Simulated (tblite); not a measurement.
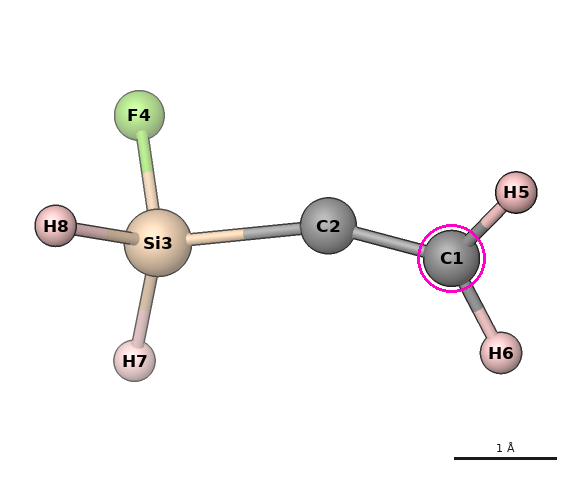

Orthographic view. Distant atoms are faded towards the background colour. Charge 0, doublet. The geometry was computed by an optimisation with GFN2-xTB. A GFN2-xTB frequency run at this geometry shows a minimum.

Question: Which atoms are bonded to the circled atom?

Answer: The circled atom is C1; it is bonded to C2, H5, H6.

Question: Which atom is nearest the viewer?

Answer: H5, 1.2 Å in front of the mean position.

Question: What is the shortest path along bonds from the circled atom to H7?

Answer: C1–C2–Si3–H7, 3 bonds; through space the two are 3.78 Å apart.

Question: Of Si3 and H8, which is nearer the viewer?

Answer: H8; the bond to Si3 points away from the viewer, so it looks shorter than its 1.46 Å.

Run time: the GFN2-xTB harmonic vibrations run behind this (8 atoms in its input) took 0.1 s on one thread of Intel Xeon Platinum 8488C, with a peak memory of 0.18 GiB. The host was shared, so the time is rough.
